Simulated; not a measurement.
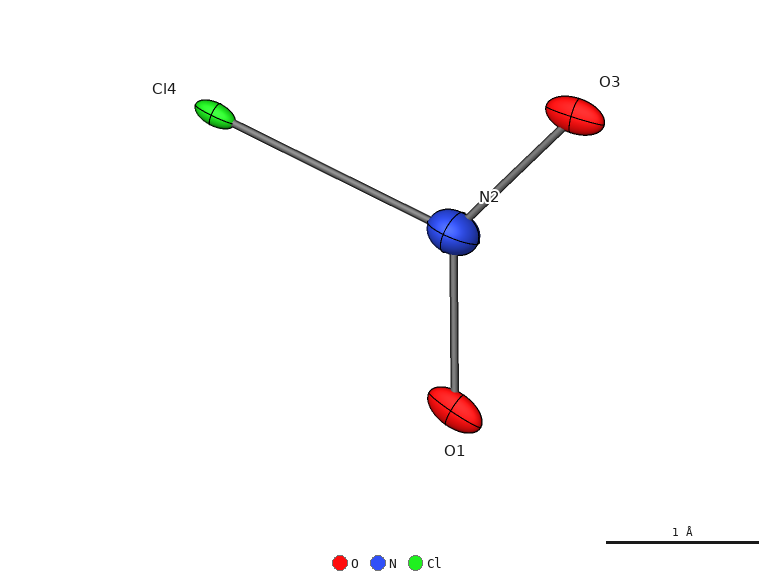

Displacement ellipsoids at the 50 % level, enlarged 3 times, from the internal vibrations of the free molecule (harmonic, no overall translation or rotation; no half-axis is drawn under 0.075 Å). Vibrations computed with RKS PBE0-D4/def2-TZVP. Temperature: 400 K.

Which atom has the largest mean-square displacement?

N2, with U_eq = 0.0014 Å².

Give the displacement parameters, one line for each set of equivalent atoms.

```csv
atom,U_eq (Å²),rms amplitudes (Å)
"O1, O3",0.00098,"0.014, 0.025, 0.046"
N2,0.0014,"0.031, 0.039, 0.040"
Cl4,0.00046,"0.003, 0.017, 0.033"
```

The PBE0-D4/def2-TZVP vibrational analysis behind this (4 atoms in its input) took 19 s on 2 threads of AMD EPYC 7R13. The host was shared, and the program was a development build.
